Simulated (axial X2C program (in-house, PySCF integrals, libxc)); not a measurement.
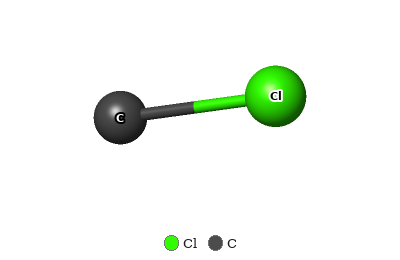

Figure 1. The molecule at the reference distance of 1.861 Å.

## Run report: ClC⁻, relativistic diatomic calculation

ClC⁻, single determinant with M_S = 0 and |Λ| = 2 (not the lowest found). Computed at this level: PBE0, spin-free X2C-1e, Cl dyall-av3z, C dyall-av3z (cores contracted) (axial X2C program (in-house, PySCF integrals, libxc)).

The input:
```
{"zs": [17, 6], "q": -1, "bas": ["dyall-av3z", "dyall-av3z"], "levels": ["PBE0", "HF", "r2SCAN"], "cc": true, "r0": 1.74, "thr": -2.0, "nmax": 90, "npts": 10, "nst": 2, "ntry": 6}
```

The line is the task of a batch: nuclear charges, charge, bases, the levels to run, a first guess of the distance and further settings. This report covers PBE0 without spin-orbit coupling. The log is that of the reference distance 1.861 Å, started from orbitals converged before.

Hardware: 1 thread of Arm Neoverse V1, 24 GiB of memory available, shared host.

Launched within a batch (the task file carries these settings):
```bash
python <driver script> task.json out
```

Output:
```
spin-free X2C-1e  PBE0
basis functions 120  fitting functions 607  grid points 4356
iter        total energy     max residual
   1       -499.422368776     7.92e-06
   2       -499.422368776     3.36e-06
converged
one-electron -751.38455985  Coulomb 256.57373319  exact exchange -8.21225280  xc functional -25.40309130  nuclear repulsion 29.00380200
```

The points of the curve:

| R (Å) | E (hartree) | dipole (D; origin at the first atom, positive when the second is positive) | highest filled (eV) | lowest empty (eV) |
| --- | --- | --- | --- | --- |
| 1.619 | −499.413248 | −7.39 | 1.86 | 3.62 |
| 1.694 | −499.420031 | −7.19 | 1.71 | 3.67 |
| 1.749 | −499.422348 | −7.02 | 1.59 | 3.69 |
| 1.805 | −499.422979 | −6.83 | 1.46 | 3.65 |
| 1.861 | −499.422369 | −6.64 | 1.33 | 3.59 |
| 1.926 | −499.420527 | −6.42 | 1.18 | 3.51 |
| 1.991 | −499.417830 | −6.19 | 1.02 | 3.43 |
| 2.075 | −499.413553 | −5.91 | 0.82 | 3.30 |
| 2.177 | −499.407625 | −5.59 | 0.58 | 3.14 |

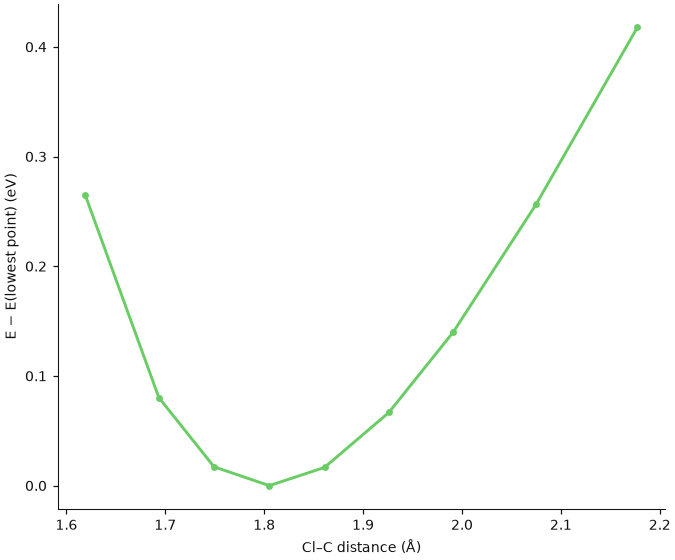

Figure 2. Energy at 9 bond lengths, for one set of occupations held fixed; the line joins the points. A polynomial of degree 6 through 9 points gives rₑ = 1.803 Å, ωₑ = 575.8 cm⁻¹, ωₑxₑ = 5.1 cm⁻¹ and Bₑ = 0.5806 cm⁻¹. The minimum lies 0.97 eV below Cl⁻ + C, each computed as one determinant at the same level.

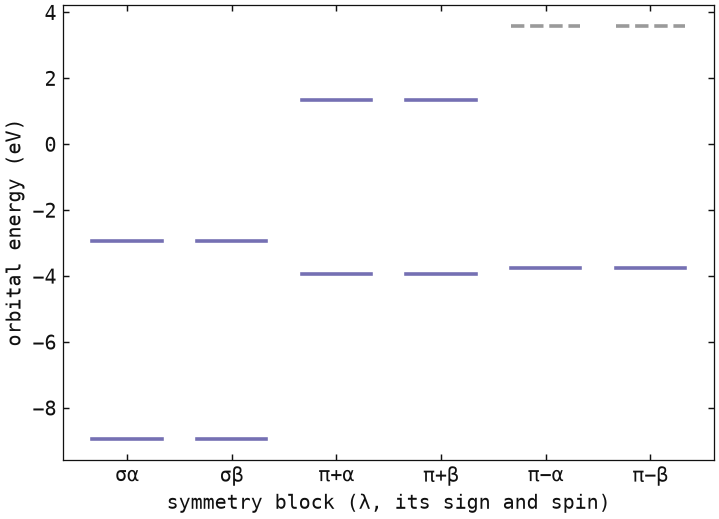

Figure 3. Orbital energies near the frontier at 1.86 Å, filled (solid) and empty (dashed); a label such as π−α means λ = −1 and α spin. The highest filled orbital (π+α; 76 % C p, 11 % Cl d) lies at 1.33 eV, the lowest empty one (π−α; 84 % C p, 7 % Cl d) at 3.59 eV. A filled level above zero is held only by the finite basis .

Key numbers:

| quantity | value |
| --- | --- |
| outcome | converged; a filled level lies above zero |
| bond length rₑ | 1.803 Å |
| ωₑ | 575.8 cm⁻¹ |
| energy at the minimum | −499.42298 hartree |
| depth below the fragments | 0.97 eV |
| wall time | 3.1 s |
| peak memory | 0.68 GiB |

Notes:

The highest filled level (PBE0, up to 1.86 eV) lies above zero. That is common for anions, where the functional's self-interaction leaves the outer electrons unbound; only the finite basis holds them, so such levels depend on it. To bear in mind: 9 of the 10 points asked for were kept.
